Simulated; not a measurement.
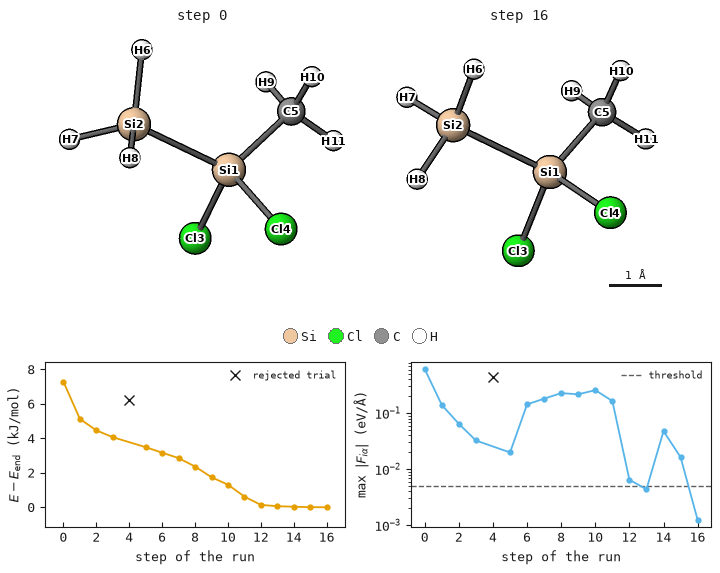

First and last geometry of a relaxation of CH6Cl2Si2, with the history of the run. Style: ball-and-stick. Shown at a tilt.



Computed with RKS PBE0-D4/def2-TZVP. (force threshold 0.005 eV/Å; at most 200 steps)

Did the run converge, and what did it change?

Answer. It converged. H7 moves most after the best rigid fit: 0.96 Å. By element the largest moves are H 0.96 Å, Cl 0.46 Å, C 0.16 Å, Si 0.15 Å. Some distances before and after: Si1–Cl3 2.090 → 2.061 Å, Si1–Cl4 2.069 → 2.061 Å, Si1–Si2 2.344 → 2.337 Å, Si2–H8 1.490 → 1.485 Å. Bond angles that change, for instance: Si2–Si1–C5 119.3° → 115.8°, Cl3–Si1–Cl4 105.0° → 108.0°, Si1–Si2–H7 111.6° → 109.5°. Among other motions, groups turn about Si1–Si2 by about 50°. The energy falls by 7.28 kJ/mol in 15 accepted moves (16 points after the start). Largest force component: 0.61 eV/Å at the start, 0.0012 eV/Å at the end. The line search rejected the trial step at point 4 of the run, counted from 0. The forces were under the threshold at step 13 (counted from 0), but the run went on from there. The run took about 22 s of wall time on a shared GPU.

Hardware used: one NVIDIA H100 GPU, with 4 threads of AMD EPYC 7R13. The host and GPU were shared, and the program was a development build.
